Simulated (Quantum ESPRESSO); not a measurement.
# PbIBr: electron bands

A single layer of PbIBr with a hexagonal cell, 3.5 Å from its lowest to its highest nuclei, with a = 4.579 Å in the plane. The bands below were taken from a PBE calculation with spin–orbit coupling by Quantum ESPRESSO (a plane-wave cutoff of 1034 eV). Dots are the computed points. Zero is the top of the valence band.

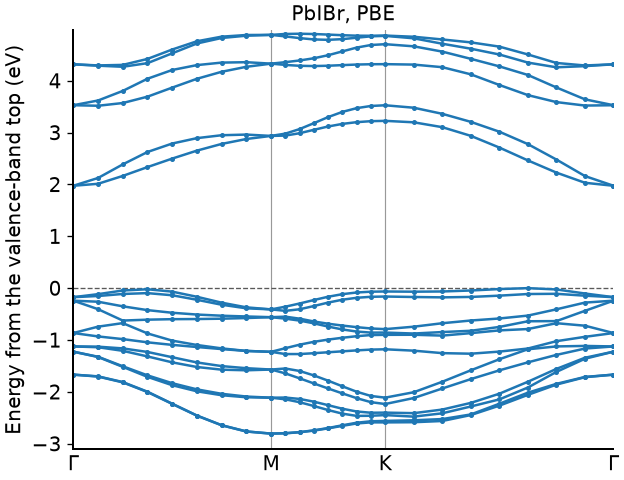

On the lines shown, the highest filled state is between Γ and K (about 38 % of the way from Γ), the lowest empty one at Γ. The gap between them is 1.97 eV and indirect; the smallest vertical gap is 2.13 eV, between Γ and M (about 13 % of the way from Γ). PBE as a rule gives too small a gap, so the measured one is probably larger.

```
point  highest filled (eV)  lowest empty (eV)  difference (eV)
    Γ                −0.17               1.97             2.15
    M                −0.41               2.94             3.35
    K                −0.06               3.23             3.29
```

Wall times in the study that this comes from, which may hold more runs than are used here (Quantum ESPRESSO's pw.x, PBE, spin-orbit, PbIBr, 3 atoms, cutoff 76 Ry), all on 4 MPI ranks of Arm Neoverse V2, shared host:

| run | k-mesh | wall time |
| --- | --- | --- |
| SCF | 9×9×1 | 3.1 min |
| bands at fixed density | – | 1.7 min |

Each time is that of one step. Some steps read the files of earlier runs, which need not all be listed here.

[This study's Quantum ESPRESSO runs used version 7.5.]
